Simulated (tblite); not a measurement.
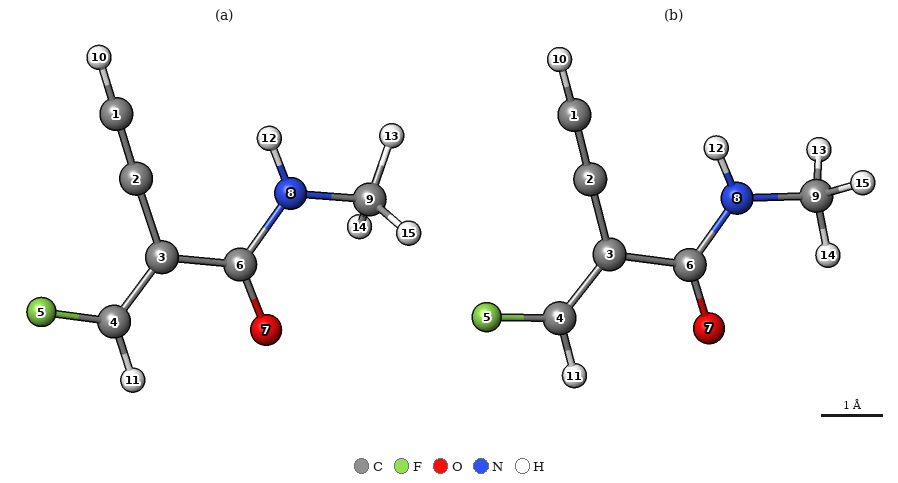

The structure of C6H6FNO before (left) and after (right) a relaxation, at one scale.

A ball-and-stick model, seen at a tilt.

These are results of tblite 0.8.0, GFN2-xTB geometry optimisation, gas phase, not measurements. 

> Describe what moved and what it gained.

The largest moves after the best rigid fit, 0.84 Å, are those of H14 and H15. By element the largest moves are H 0.84 Å, C 0.18 Å, F 0.17 Å, O 0.15 Å, N 0.09 Å. Among the contacts that change: C6–N8 1.439 → 1.348 Å, C3–C6 1.447 → 1.502 Å, C2–C3 1.465 → 1.413 Å, N8–H12 1.055 → 1.009 Å. Bond angles that change, for instance: F5–C4–H11 121.5° → 113.7°, H14–C9–H15 116.6° → 109.3°, C3–C4–F5 117.1° → 123.4°. Groups turn about N8–C9 by about 50°. After 118 geometry steps the energy has fallen by 13.1 kcal/mol. Cost: 1.1 s on 1 thread of Arm Neoverse N1, with other jobs on the host.
